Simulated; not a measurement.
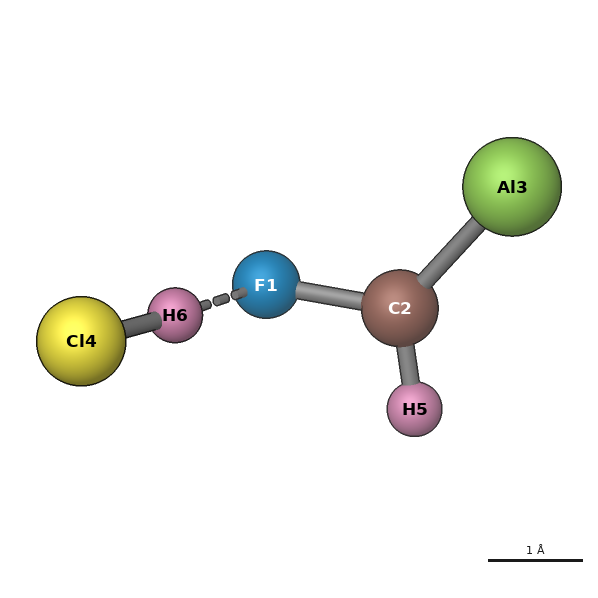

Broken lines mark hydrogen bonds. The species has charge −1 and is a spin singlet. The computed structure is the end point of a PBE-D4/def2-SVPD optimisation. No frequency run is at hand to confirm it as a minimum.

Give donor, acceptor, H···A distance and D–H···A angle of each hydrogen bond.

| D–H···A | D–H (Å) | H···A (Å) | angle (°) | kind |
| --- | --- | --- | --- | --- |
| Cl4–H6···F1 | 1.38 | 1.48 | 174 | intermolecular |

Cost: the run behind this (6 atoms in its input) took 52 s of wall time on 2 threads of Intel Xeon Platinum 8375C. The host was shared with other jobs. The program was a development build.
